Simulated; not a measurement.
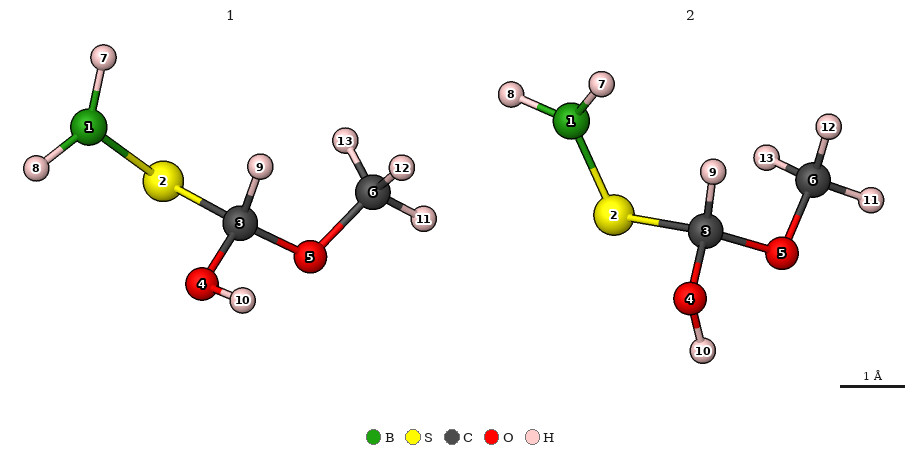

Two geometries of C2H7BO2S, drawn at one scale. One is the start of a relaxation, the other its converged end. A ball-and-stick model, seen at a tilt.

These are results of RKS BHLYP-D4/STO-3G, not measurements. Set-up: no spin polarisation; force threshold 0.02 eV/Å; at most 40 steps.

Q: Which of the two is the end point?

A: Structure 2 is the relaxed one. The run prepares the start of a later molecular dynamics calculation, from a guessed geometry. H8 moves most after the best rigid fit: 1.72 Å. By element the largest moves are H 1.72 Å, O 0.75 Å, S 0.74 Å, C 0.50 Å, B 0.43 Å. Near-neighbour distances that change, for instance: B1–S2 1.954 → 1.724 Å, O4–H10 0.941 → 1.009 Å, C3–H9 1.176 → 1.110 Å, C3–O5 1.387 → 1.443 Å. Bond angles that change, for instance: B1–S2–C3 96.4° → 101.7°, C3–O4–H10 107.5° → 102.4°, O4–C3–O5 111.2° → 106.6°. Among other motions, groups turn about C3–O4 by about 105°, B1–S2 by about 90°, S2–C3 by about 40°. Over 33 accepted moves (38 points after the start) the energy falls by 192.2 kJ/mol. Largest force component: 4.4 eV/Å at the start, 0.004 eV/Å at the end. The line search rejected the trial steps at points 11, 21, 27, 30, 35 of the run, counted from 0.

Limits of the set-up: STO-3G is a minimal basis, so the numbers are rough.

Run time: the BHLYP-D4/STO-3G relaxation behind this (13 atoms in its input) took 1.8 min (wall time) on one thread of Arm Neoverse V1, with a peak memory of 0.14 GiB. The command was `dft run input.yaml --threads 1 --pin off --max-ram 2048MiB --backend cpu --events-out ev --progress --plain --runs-dir out`. The host was shared, so the time is rough. The program was a development build.
